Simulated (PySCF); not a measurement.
# Atomic calculation, with input and output: At²⁺

At²⁺, configuration 1s2 2s2 2p6 3s2 3p6 3d10 4s2 4p6 4d10 4f14 5s2 5p6 5d10 6s2 6p2 6d1, multiplicity 4. Computed at this level: unrestricted wB97X, aug-cc-pVTZ-PP with ECP60, scalar-relativistic core potential (PySCF).

## Results in brief

| quantity | value |
| --- | --- |
| outcome | converged |
| total energy (valence electrons, under a core potential) | −260.974884 hartree |
| ⟨S²⟩ | 3.751 |
| ⟨L²⟩ | 7.85 |
| SCF iterations | 11 |
| hardware | 1 CPU thread, shared host |
| CPU time | 2.1 s (integrals apart) |

## Remarks

The driver held the occupations shell by shell, and empty p levels lie below the filled 6d. This is not the ground configuration of the species. ⟨L²⟩ departs from that of the intended term, so the determinant mixes terms.

## The input
```python
from pyscf import gto, scf, dft, mp, cc
mol = gto.M(atom="At 0 0 0", charge=2, spin=3, symmetry="D2h",
            basis="aug-cc-pVTZ-PP",
            ecp="aug-cc-pVTZ-PP")
mf = dft.UKS(mol, xc="WB97X")
mf.irrep_nelec = {'Ag': (5, 4), 'B1g': (1, 1), 'B2g': (1, 1), 'B3g': (1, 1), 'B1u': (1, 1), 'B2u': (2, 1), 'B3u': (2, 1)}
mf.kernel()
```

The script is an equivalent of what the driver set up; the driver started from orbitals of its own, so the log can be shorter than this script's would be, and it computed the properties (radii, ⟨L²⟩, response) afterwards. It held the occupations shell by shell, which the script's counts by irreducible representation don't always enforce.

## Log (extracts)
```
damping factor = 0
level_shift factor = 0
DIIS = <class 'pyscf.scf.diis.CDIIS'>
diis_start_cycle = 1
diis_space = 10
diis_damp = 0
SCF conv_tol = 1e-09
SCF conv_tol_grad = None
number electrons alpha = 13  beta = 10
XC functionals = WB97X
    J.-D. Chai and M. Head-Gordon.,  J. Chem. Phys. 128, 084106 (2008)
cycle= 1 E= -260.975461469852  delta_E= -0.00691  |g|= 0.0179  |ddm|= 0.385
cycle= 2 E= -260.975854266651  delta_E= -0.000393  |g|= 0.00647  |ddm|= 0.076
cycle= 3 E= -260.976114557928  delta_E= -0.00026  |g|= 0.00562  |ddm|= 0.0578
cycle= 4 E= -260.976364927868  delta_E= -0.00025  |g|= 0.00593  |ddm|= 0.052
cycle= 5 E= -260.975349933217  delta_E= 0.00101  |g|= 0.00348  |ddm|= 0.249
cycle= 6 E= -260.97488469233  delta_E= 0.000465  |g|= 0.00132  |ddm|= 0.291
cycle= 7 E= -260.974883864115  delta_E= 8.28e-07  |g|= 0.000671  |ddm|= 0.0134
cycle= 8 E= -260.974884035446  delta_E= -1.71e-07  |g|= 5.78e-05  |ddm|= 0.00921
cycle= 9 E= -260.974884026318  delta_E= 9.13e-09  |g|= 2.14e-05  |ddm|= 0.00178
cycle= 10 E= -260.974884025032  delta_E= 1.29e-09  |g|= 5.68e-06  |ddm|= 0.000879
cycle= 11 E= -260.974884025052  delta_E= -2.01e-11  |g|= 1.38e-06  |ddm|= 3.15e-05
converged SCF energy = -260.974884025052  <S^2> = 3.7506491  2S+1 = 4.0003245
```

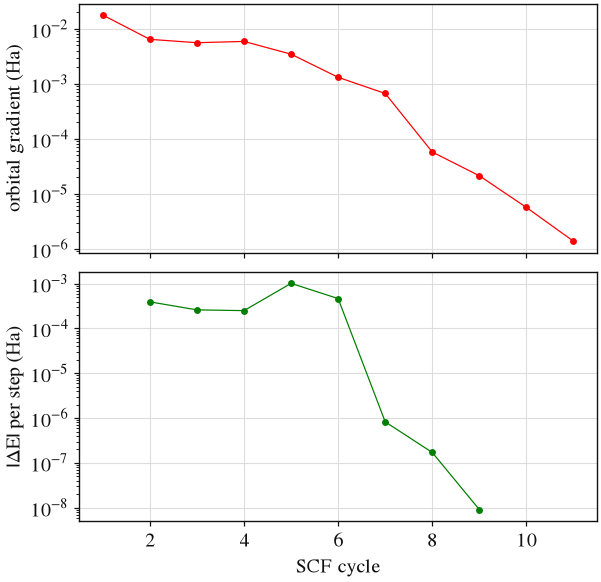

**Figure 1.** Convergence: orbital gradient and change of the energy from step to step (the smallest changes aren't drawn) against the SCF cycle. The residual falls almost steadily, with no more than small rises or pauses. It goes from 0.018 to 1.4×10⁻⁶ in 11 steps.

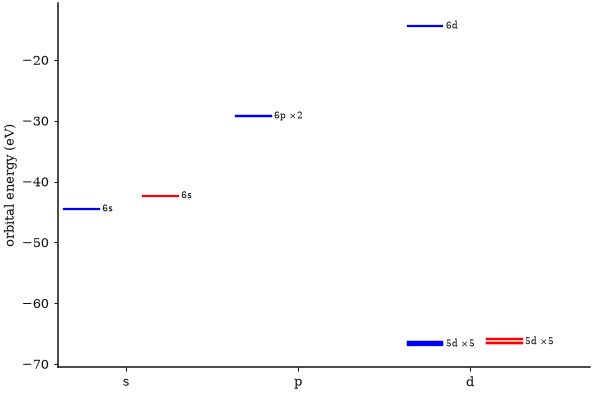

**Figure 2.** Orbital energies of the mean field, from the top down to −66.9 eV, by angular momentum, α spin at the left of each column and β at the right; ×n counts the orbitals under one label. Empty levels that the record names by l alone aren't drawn. The highest filled orbital is 6d α at −14.3 eV, the lowest empty one p α at −22.2 eV.
